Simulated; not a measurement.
A series of calculations on BH₃O₂ClF

**1. Relaxation**

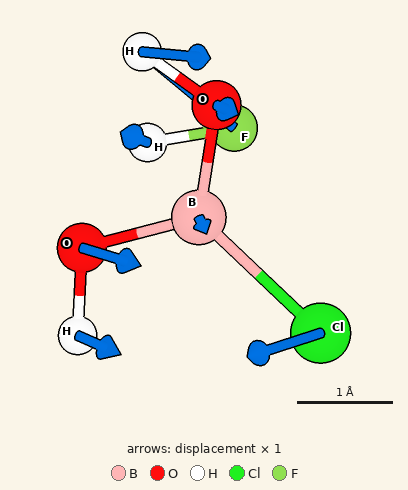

This is a relaxation of BH$_{3}$O$_{2}$ClF. The starting structure is drawn; blue arrows show the displacements, at their true length. The two geometries are superimposed by the best rigid fit.

Style: ball-and-stick. Shown from a free direction.

The run was meant to prepare an end point of a later path (reaction) calculation, from a guessed geometry; whether the relaxed structure still is that end point isn't judged here.

Level of theory: RKS CAM-B3LYP-D4/def2-SVP.

Input file:
```yaml
crystal:
  periodic: [false, false, false]
  atoms:
    - { symbol: B, position_ang: [-0.180377, -0.30347, -0.017794] }
    - { symbol: O, position_ang: [-0.062731, -0.492463, 1.350324] }
    - { symbol: H, position_ang: [-0.922147, -0.563427, 1.784762] }
    - { symbol: O, position_ang: [0.901733, -0.354695, -0.80453] }
    - { symbol: H, position_ang: [1.714508, -0.501088, -0.30803] }
    - { symbol: Cl, position_ang: [-1.783321, -0.161152, -0.753927] }
    - { symbol: F, position_ang: [0.230158, 2.096475, 0.655559] }
    - { symbol: H, position_ang: [0.446976, 1.650121, 1.436836] }
basis:
  gaussian: { orbitals: def2-SVP }
hamiltonian:
  xc: cam_b3lyp
  dispersion: d4
relax:
  f_tol: 0.03
  max_steps: 50
```

Run as
```bash
dft run input.yaml --threads 4 --pin off --max-ram 5120MiB --backend cpu --events-out ev --progress --plain --runs-dir out
```

### What did the optimiser do to the structure, and how much energy did it gain?

The largest moves after the best rigid fit, 1.45 Å, are those of Cl6 and F7. By element the largest moves are F 1.45 Å, Cl 1.44 Å, H 1.20 Å, O 0.83 Å, B 0.23 Å. Among the contacts that change: F7–H8 0.926 → 0.947 Å, O4–H5 0.964 → 0.978 Å, B1–O4 1.339 → 1.329 Å, B1–O2 1.386 → 1.379 Å. Among the angles between lasting bonds that change: B1–O2–H3 112.2° → 115.1°. The energy falls by 0.398 eV in 16 accepted moves (18 points after the start). The largest force component goes from 0.66 to 0.0082 eV/Å. The line search rejected the trial steps at points 4, 17 of the run, counted from 0. Cost: 24 s on 4 threads of Arm Neoverse V1, with other jobs on the host, peak memory 0.2 GiB.

Limits of the set-up: the start holds two separate molecules, 2.2 Å apart at their closest, whose relative position is a soft coordinate.

**2. Relaxation**

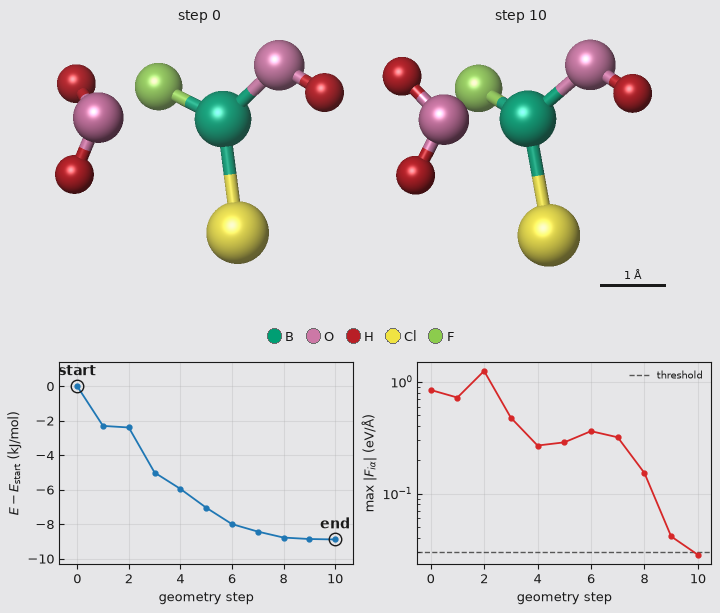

First and last geometry of a relaxation of BH3O2ClF, with the history of the run. The picture is a ball-and-stick view, seen at a tilt.

The run was meant to prepare an end point of a later path (reaction) calculation, from a guessed geometry; whether the relaxed structure still is that end point isn't judged here.

The calculation used RKS CAM-B3LYP-D4/def2-SVP. Set-up: no spin polarisation; force threshold 0.03 eV/Å; at most 50 steps.

**Did the run converge, and what did it change?**

It converged. An O atom moves most after the best rigid fit: 0.48 Å. By element the largest moves are O 0.48 Å, H 0.38 Å, B 0.29 Å, Cl 0.21 Å, F 0.14 Å. Some distances before and after: B–O 2.605 → 1.842 Å, B–Cl 1.773 → 1.834 Å, B–O 1.334 → 1.360 Å, B–F 1.324 → 1.347 Å. Among the angles between lasting bonds that change: O–B–Cl 123.0° → 119.2°, H–O–H 103.4° → 106.8°, O–B–F 118.9° → 116.4°. Over 10 geometry steps the energy falls by 8.88 kJ/mol. The largest force component goes from 0.84 to 0.028 eV/Å. Cost: 14 s on 4 threads of Arm Neoverse V1, on a shared host, peak memory 0.2 GiB.

**3. Path**

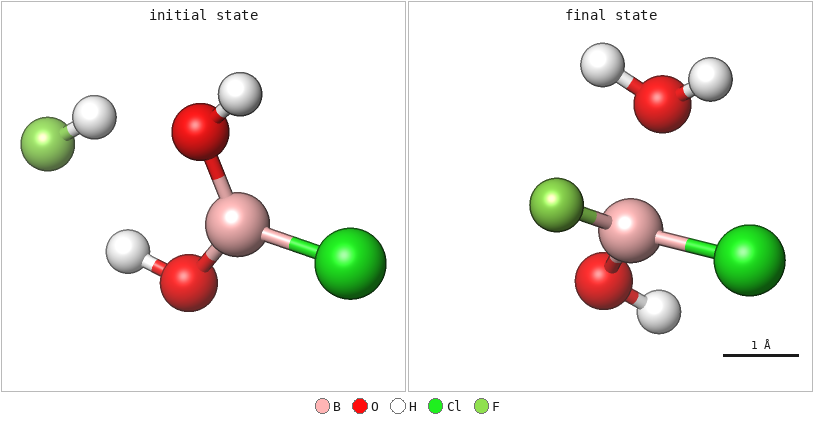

The two relaxed end points of a path for BH₃O₂ClF. A ball-and-stick model, seen from a free direction.

Computed with RKS CAM-B3LYP-D4/def2-SVP.

Set-up: 5 movable images; climbing image; force threshold 0.03 eV/Å; iteration limit 60.

Start:
```xyz
8

B    -0.3774   -0.3914   -0.0972
O    -0.5516    0.1487    1.1600
H    -1.3383   -0.1522    1.6292
O     0.6747   -0.0461   -0.8330
H     1.2473    0.5965   -0.3687
Cl   -1.5745   -1.5433   -0.7026
F     1.5336    1.5732    1.1179
H     0.7310    1.1847    1.4376
```

End:
```xyz
8

B     0.0546    0.4332   -0.1378
O    -0.0297   -0.0502    1.6375
H    -0.9714   -0.1982    1.8197
O     1.2894    0.0473   -0.5558
H     1.3196   -0.8595   -0.8751
Cl   -1.4161   -0.4948   -0.7195
F    -0.1337    1.7562    0.0337
H     0.2322    0.7363    2.1404
```

What barrier does the band find between them, and by what path?

Answer. The highest point, image 4, lies 1.04 eV above the start and 1.02 eV above the end; the end is at +0.02 eV relative to the start. Breaking: B1–O2 (1.38 → 1.51 at the top → 1.84 Å), F7–H8 (0.95 → 1.14 at the top → 2.37 Å). Forming: B1–F7 (3.00 → 1.68 at the top → 1.35 Å), O2–H8 (1.67 → 1.23 at the top → 0.97 Å). The band is converged. At the top, the vibrational analysis gives one imaginary mode (1003i cm⁻¹), as a transition state must have.

Energies of the converged images:

```tsv
image	path (Å)	E (eV)
0	0.00	0.000
1	0.87	0.086
2	1.73	0.241
3	2.60	0.306
4	3.46	1.039
5	6.06	0.135
6	8.67	0.023
```

The geometry at the top of the path:

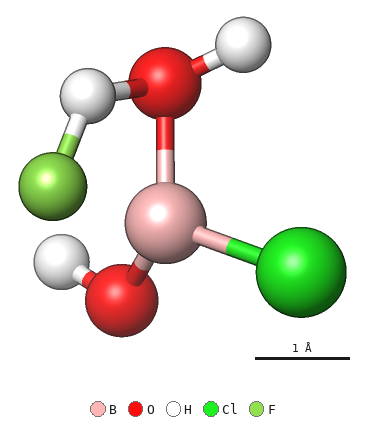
